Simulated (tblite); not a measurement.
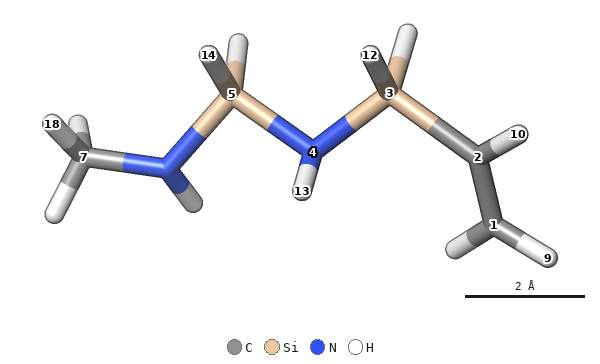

Figure 1. The starting structure (stick view, seen at a tilt; atoms are numbered from 1 in the order of the input). Bond lengths as drawn: C–C 1.34 Å, C–H 1.08 to 1.10 Å, C–N 1.46 Å, C–Si 1.85 Å, H–N 0.99 to 1.01 Å, H–Si 1.47 to 1.48 Å and N–Si 1.68 to 1.69 Å.

Geometry relaxation, with input and output: C$_{3}$H$_{12}$N$_{2}$Si$_{2}$

System: C$_{3}$H$_{12}$N$_{2}$Si$_{2}$, SMILES C=C[SiH2]N[SiH2]NC.
Method: GFN2-xTB geometry optimisation, gas phase (tblite 0.8.0).

It belongs to a series of runs on one base structure; here: constitutional isomer.

### The input
```
{"job": {"kind": "relax", "xc": "GFN2-xTB", "basis": "xTB"}, "charge": 0, "multiplicity": 1}
C     -3.507400    -0.596800    -0.781000
C     -3.144400     0.598300    -0.296500
Si    -1.535600     0.989900     0.527500
N     -0.345900     0.000300    -0.134300
Si     1.130100     0.380200     0.577800
N      2.094600    -0.638400    -0.369600
C      3.526900    -0.829400    -0.180900
H     -2.864000    -1.463500    -0.735900
H     -4.486000    -0.723100    -1.240300
H     -3.822700     1.436200    -0.343900
H     -1.655500     0.771800     1.981900
H     -1.216300     2.401900     0.233100
H     -0.276000     0.170900    -1.111000
H      1.524300     1.779100     0.305000
H      1.199800    -0.050400     1.977200
H      1.635800    -1.543300    -0.350200
H      3.911800    -1.504300    -0.945500
H      4.074500     0.105600    -0.266200
H      3.746200    -1.275600     0.804800
```

The first line tells a small driver script what to run in tblite; the rest is the geometry in Å.

Hardware: 1 CPU thread, shared host.

Command:
```bash
OMP_NUM_THREADS=1 python <driver script> task.json out
```

### Log
```
step      E/eV     max force
  0    -594.35223    2.178
  1    -594.47803    0.943
  2    -594.52277    0.662
  3    -594.56644    0.706
  4    -594.66153    0.724
  5    -594.71914    0.713
  6    -594.77316    0.406
  7    -594.80305    0.375
  8    -594.82900    0.371
  9    -594.85061    0.296
 10    -594.86703    0.270
 11    -594.87843    0.241
 12    -594.88665    0.268
 13    -594.89518    0.226
 14    -594.90319    0.205
 15    -594.90935    0.163
 16    -594.91352    0.149
 17    -594.91660    0.133
 18    -594.91900    0.118
 19    -594.92085    0.107
 20    -594.92251    0.102
 21    -594.92426    0.109
 22    -594.92574    0.099
 23    -594.92673    0.074
 24    -594.92742    0.064
 25    -594.92805    0.073
 26    -594.92868    0.058
 27    -594.92927    0.054
 28    -594.92982    0.057
 29    -594.93046    0.072
 30    -594.93126    0.076
 31    -594.93205    0.067
 32    -594.93261    0.061
 33    -594.93300    0.039
 34    -594.93332    0.046
 35    -594.93364    0.043
 36    -594.93396    0.044
 37    -594.93434    0.047
 38    -594.93489    0.062
 39    -594.93564    0.081
 40    -594.93642    0.076
 41    -594.93705    0.065
 42    -594.93761    0.062
 43    -594.93828    0.069
 44    -594.93916    0.077
 45    -594.94016    0.079
 46    -594.94107    0.066
 47    -594.94184    0.059
 48    -594.94250    0.073
 49    -594.94300    0.055
 50    -594.94333    0.039
 51    -594.94360    0.041
 52    -594.94386    0.037
 53    -594.94411    0.042
 54    -594.94439    0.048
 55    -594.94475    0.049
 56    -594.94506    0.047
 57    -594.94529    0.043
 58    -594.94545    0.023
 59    -594.94554    0.022
 60    -594.94562    0.019
 61    -594.94572    0.027
 62    -594.94582    0.021
 63    -594.94591    0.027
 64    -594.94599    0.027
 65    -594.94611    0.037
 66    -594.94624    0.039
 67    -594.94635    0.021
 68    -594.94641    0.019
 69    -594.94647    0.021
 70    -594.94654    0.036
 71    -594.94666    0.041
 72    -594.94679    0.030
 73    -594.94692    0.027
 74    -594.94704    0.027
 75    -594.94717    0.035
 76    -594.94728    0.031
 77    -594.94736    0.017
 78    -594.94739    0.014
 79    -594.94742    0.013
 80    -594.94746    0.017
 81    -594.94752    0.025
 82    -594.94760    0.030
 83    -594.94770    0.024
 84    -594.94780    0.025
 85    -594.94789    0.023
 86    -594.94799    0.031
 87    -594.94810    0.031
 88    -594.94819    0.028
 89    -594.94827    0.021
 90    -594.94832    0.020
 91    -594.94837    0.022
 92    -594.94844    0.024
 93    -594.94850    0.023
 94    -594.94855    0.016
 95    -594.94859    0.016
 96    -594.94864    0.024
 97    -594.94874    0.040
 98    -594.94889    0.051
 99    -594.94905    0.042
100    -594.94917    0.025
101    -594.94925    0.022
102    -594.94933    0.029
103    -594.94942    0.034
104    -594.94950    0.020
105    -594.94956    0.016
106    -594.94960    0.018
107    -594.94966    0.025
108    -594.94973    0.017
109    -594.94978    0.017
110    -594.94981    0.016
111    -594.94985    0.019
112    -594.94987    0.015
113    -594.94989    0.011
114    -594.94991    0.012
115    -594.94994    0.015
116    -594.94997    0.020
117    -594.95000    0.015
118    -594.95002    0.013
119    -594.95003    0.010
120    -594.95005    0.013
121    -594.95008    0.016
122    -594.95010    0.013
123    -594.95013    0.015
124    -594.95015    0.016
125    -594.95017    0.017
126    -594.95022    0.020
127    -594.95027    0.018
128    -594.95032    0.015
129    -594.95036    0.011
130    -594.95038    0.016
131    -594.95039    0.016
132    -594.95041    0.011
133    -594.95042    0.008
```

### Trajectory as extended XYZ (Å, eV, eV/Å), 5 of the 134 frames kept, from step=0 to step=133
```
19
Properties=species:S:1:pos:R:3:forces:R:3 step=0 energy=-594.35223
C    -3.5074   -0.5968   -0.7810   -0.2020   0.9910   0.1960
C    -3.1444    0.5983   -0.2965   -0.4790  -0.9930  -0.4640
Si   -1.5356    0.9899    0.5275   -1.2170   1.0650   0.9000
N    -0.3459    0.0003   -0.1343   -0.5510  -0.6130  -0.1470
Si    1.1301    0.3802    0.5778    1.8500   0.7370   0.8810
N     2.0946   -0.6384   -0.3696    1.2060  -0.7860  -0.3740
C     3.5269   -0.8294   -0.1809   -0.2610  -0.2780   0.1760
H    -2.8640   -1.4635   -0.7359   -0.0510   0.1980  -0.0140
H    -4.4860   -0.7231   -1.2403    0.2600  -0.1530   0.0860
H    -3.8227    1.4362   -0.3439   -0.2540  -0.1160  -0.1320
H    -1.6555    0.7718    1.9819    0.1410   0.0410  -0.2410
H    -1.2163    2.4019    0.2331   -0.1130   0.0140   0.2010
H    -0.2760    0.1709   -1.1110   -0.0780  -0.3540  -0.8750
H     1.5243    1.7791    0.3050    0.0870  -0.2490   0.2800
H     1.1998   -0.0504    1.9772   -0.2650   0.3330   0.0920
H     1.6358   -1.5433   -0.3502    0.2260  -0.1190  -0.3840
H     3.9118   -1.5043   -0.9455   -0.0350  -0.0270  -0.0430
H     4.0745    0.1056   -0.2662   -0.2860   0.1240   0.0720
H     3.7462   -1.2756    0.8048    0.0220   0.1880  -0.2070
19
Properties=species:S:1:pos:R:3:forces:R:3 step=33 energy=-594.93300
C    -3.5358   -0.5704   -0.8062    0.0210  -0.0160  -0.0100
C    -3.2617    0.6305   -0.3236   -0.0230  -0.0110  -0.0180
Si   -1.6814    1.1401    0.5654   -0.0190  -0.0110  -0.0080
N    -0.3544    0.2192   -0.0439    0.0060   0.0120   0.0040
Si    1.2667    0.3468    0.5450    0.0050  -0.0100   0.0020
N     2.1838   -0.7707   -0.3900    0.0070   0.0040   0.0370
C     3.6087   -0.8838   -0.1842   -0.0060   0.0030  -0.0030
H    -2.8239   -1.3775   -0.7492    0.0370  -0.0130   0.0020
H    -4.4767   -0.8115   -1.2799    0.0060   0.0100  -0.0020
H    -4.0272    1.3920   -0.4065   -0.0010   0.0280   0.0100
H    -1.7907    0.8495    1.9968    0.0230   0.0000   0.0220
H    -1.4826    2.5848    0.3739    0.0040   0.0120  -0.0050
H    -0.4434   -0.0970   -0.9958    0.0000  -0.0150  -0.0100
H     1.8884    1.6574    0.3192   -0.0130  -0.0200  -0.0150
H     1.1844    0.0776    1.9863    0.0030   0.0180   0.0210
H     1.7653   -1.6763   -0.5500    0.0090   0.0170  -0.0040
H     4.0658   -1.4664   -0.9859   -0.0350   0.0120  -0.0020
H     4.0386    0.1158   -0.1940   -0.0100  -0.0130   0.0120
H     3.8662   -1.3508    0.7743   -0.0130  -0.0080  -0.0330
19
Properties=species:S:1:pos:R:3:forces:R:3 step=66 energy=-594.94624
C    -3.4265   -0.5877   -0.8520    0.0040   0.0050  -0.0030
C    -3.2462    0.6069   -0.3127    0.0030   0.0040  -0.0060
Si   -1.6977    1.1773    0.5946    0.0120   0.0030   0.0010
N    -0.3680    0.2391    0.0234    0.0050  -0.0110  -0.0040
Si    1.2630    0.3910    0.5751    0.0030   0.0380  -0.0100
N     2.1320   -0.7792   -0.3336   -0.0060  -0.0020   0.0030
C     3.5606   -0.9256   -0.2143    0.0020  -0.0010   0.0010
H    -2.6589   -1.3444   -0.8119    0.0010   0.0020  -0.0080
H    -4.3393   -0.8724   -1.3552    0.0010  -0.0040   0.0060
H    -4.0567    1.3228   -0.3753   -0.0070  -0.0020   0.0050
H    -1.8089    0.9404    2.0365   -0.0050   0.0000   0.0070
H    -1.4971    2.6151    0.3537   -0.0180  -0.0020  -0.0060
H    -0.4722   -0.1435   -0.9026    0.0040   0.0060   0.0040
H     1.8843    1.6811    0.2487   -0.0050  -0.0180   0.0060
H     1.2132    0.2155    2.0315    0.0070  -0.0010   0.0230
H     1.6833   -1.6697   -0.4909    0.0020  -0.0060  -0.0120
H     3.9714   -1.3638   -1.1266    0.0050  -0.0100   0.0130
H     3.9999    0.0586   -0.0725   -0.0010  -0.0030  -0.0080
H     3.8540   -1.5523    0.6360   -0.0060   0.0020  -0.0120
19
Properties=species:S:1:pos:R:3:forces:R:3 step=100 energy=-594.94917
C    -3.3746   -0.5965   -0.8874    0.0000   0.0040   0.0060
C    -3.2479    0.5702   -0.2762   -0.0060   0.0010  -0.0050
Si   -1.7050    1.1993    0.6025   -0.0040  -0.0030  -0.0100
N    -0.3608    0.2815    0.0320    0.0070   0.0070   0.0070
Si    1.2719    0.4173    0.5834    0.0080  -0.0130   0.0070
N     2.1122   -0.7654   -0.3390    0.0060  -0.0030   0.0050
C     3.5351   -0.9578   -0.2154    0.0060   0.0020   0.0050
H    -2.5610   -1.3038   -0.9284   -0.0010   0.0130  -0.0020
H    -4.2890   -0.9084   -1.3717    0.0060   0.0000   0.0080
H    -4.1050    1.2329   -0.2607   -0.0030  -0.0080   0.0020
H    -1.7948    0.9991    2.0521    0.0050  -0.0130  -0.0160
H    -1.5615    2.6386    0.3252    0.0080  -0.0100  -0.0040
H    -0.4561   -0.0931   -0.8986   -0.0190   0.0140   0.0070
H     1.9087    1.6996    0.2617    0.0010  -0.0060   0.0000
H     1.2319    0.2295    2.0402   -0.0010   0.0080  -0.0080
H     1.6384   -1.6414   -0.5058   -0.0020   0.0020   0.0050
H     3.9280   -1.4514   -1.1067    0.0010   0.0090   0.0040
H     4.0097    0.0153   -0.1164    0.0000   0.0070  -0.0110
H     3.8101   -1.5561    0.6609   -0.0120  -0.0100   0.0000
19
Properties=species:S:1:pos:R:3:forces:R:3 step=133 energy=-594.95042
C    -3.3523   -0.5943   -0.9063   -0.0030   0.0000   0.0030
C    -3.2563    0.5474   -0.2448   -0.0020   0.0010  -0.0040
Si   -1.7077    1.2103    0.5970    0.0030   0.0010   0.0020
N    -0.3552    0.3160    0.0102    0.0000  -0.0020  -0.0030
Si    1.2742    0.4283    0.5760    0.0000   0.0050  -0.0030
N     2.1025   -0.7771   -0.3266    0.0050   0.0000  -0.0010
C     3.5245   -0.9765   -0.2054    0.0070  -0.0040   0.0000
H    -2.5057   -1.2528   -1.0209   -0.0020   0.0060   0.0000
H    -4.2721   -0.9328   -1.3608   -0.0010  -0.0020  -0.0030
H    -4.1446    1.1614   -0.1562   -0.0010  -0.0010   0.0000
H    -1.7712    1.0036    2.0461    0.0030   0.0000   0.0020
H    -1.5894    2.6503    0.3131   -0.0030  -0.0040   0.0010
H    -0.4457   -0.0245   -0.9338   -0.0010   0.0000   0.0030
H     1.9404    1.6935    0.2451   -0.0040   0.0000   0.0000
H     1.2129    0.2625    2.0339    0.0030  -0.0010  -0.0010
H     1.6212   -1.6518   -0.4782    0.0000   0.0010   0.0030
H     3.9125   -1.4793   -1.0936   -0.0010   0.0000  -0.0010
H     4.0049   -0.0049   -0.1179   -0.0020  -0.0040   0.0030
H     3.7972   -1.5701    0.6748   -0.0020   0.0020   0.0000
```

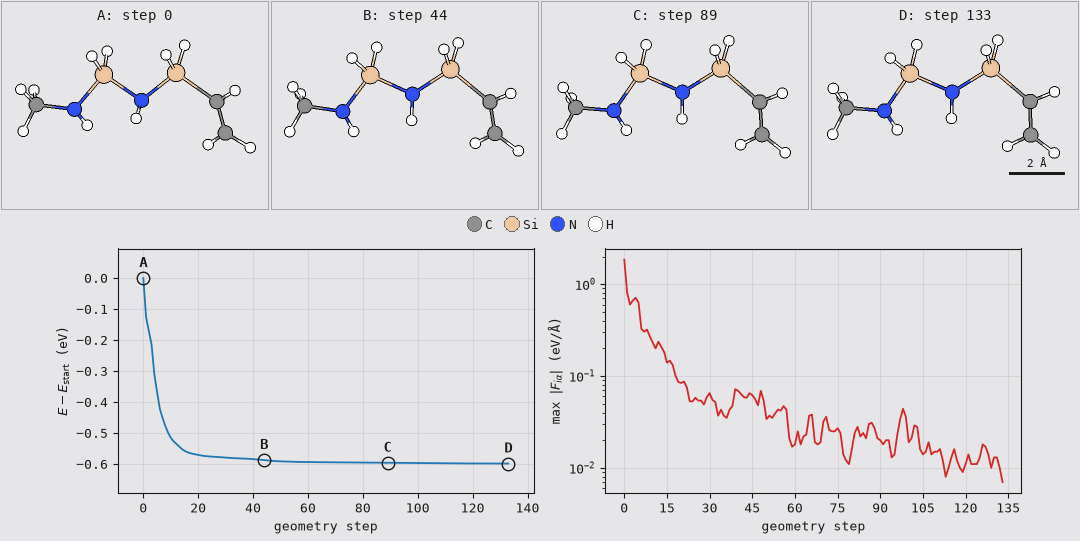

Figure 2. Frames of the relaxation (ball-and-stick view, seen at a tilt) above the curves, on which the letters mark them (steps are counted from 0).

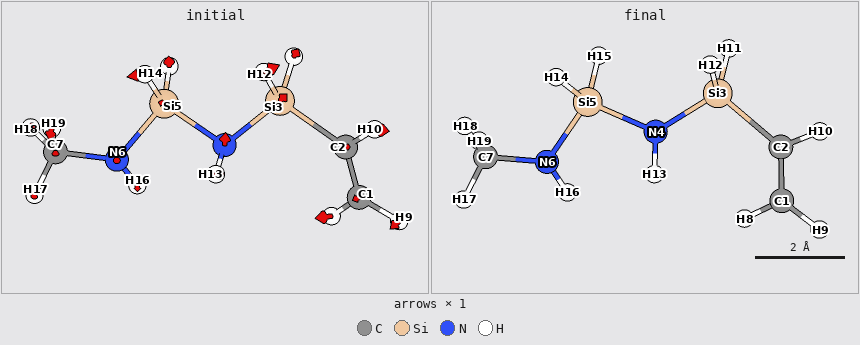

Figure 3. Before (left) and after (right) the relaxation, at one scale (ball-and-stick view, seen at a tilt). The red arrows give the displacements, at true length. The energy falls by 0.598 eV in 133 geometry steps. The largest force component goes from 1.9 to 0.007 eV/Å. H8 moves most after the best rigid fit: 0.49 Å. By element the largest moves are H 0.49 Å, N 0.35 Å, Si 0.29 Å, C 0.19 Å. Among the contacts that change: N4–Si5 1.682 → 1.728 Å, Si3–N4 1.683 → 1.724 Å, C2–Si3 1.849 → 1.883 Å, Si5–N6 1.693 → 1.719 Å. Among the angles that change: Si3–N4–Si5 108.7° → 126.5°, Si5–N6–H16 105.6° → 117.2°, N6–Si5–H15 109.3° → 117.5°. (Atoms are counted from 1 in the order of the input.)

### Key numbers

| quantity | value |
| --- | --- |
| outcome | converged |
| total energy | −594.9504 eV |
| wall time | 1.9 s |
| peak memory | 0.18 GiB |

Hardware used: one thread of Arm Neoverse N1. The machine was shared with other jobs.
